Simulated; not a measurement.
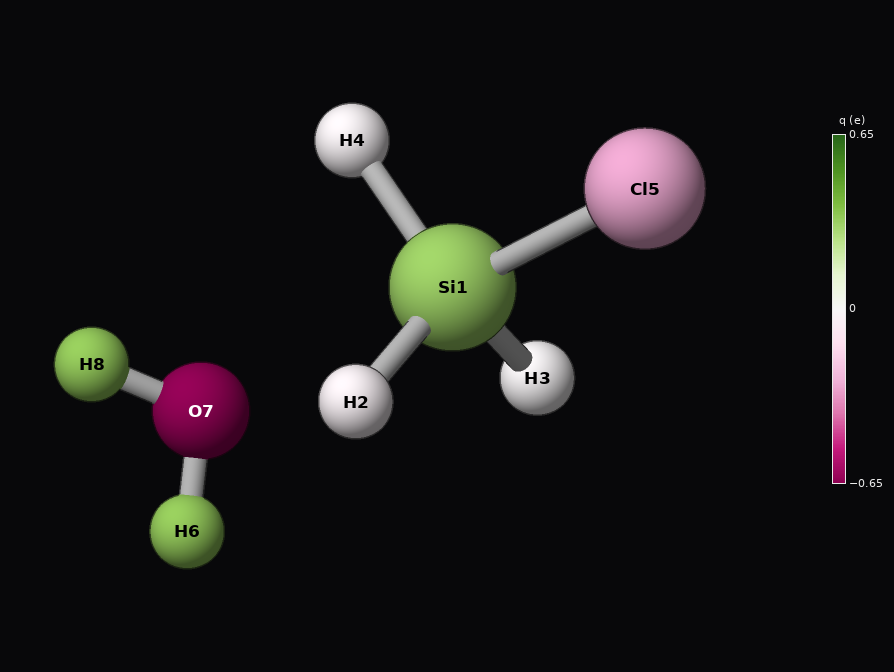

Atoms are coloured by their Mulliken charges. The computed structure is the end point of a PBE0-D4/def2-TZVP optimisation. Method: RKS PBE0-D4/def2-TZVP.

Question: Which atom carries the highest charge (most positive or least negative)?

Answer: H6, H8 (0.34 e).

Question: And the lowest?

Answer: O7 (−0.64 e).

Give the Mulliken charges atom by atom.

```tsv
atom	value (e)
Si1	0.32
H2	−0.03
H3	−0.01
H4	−0.02
Cl5	−0.29
H6	0.34
O7	−0.64
H8	0.34
```

Mulliken values depend strongly on the basis set and can even reverse the polarity of a bond.

Time and hardware: the PBE0-D4/def2-TZVP run behind this (8 atoms in its input) took 83 s of wall time on 2 threads of Arm Neoverse V1. The host was shared with other jobs. The program was a development build.
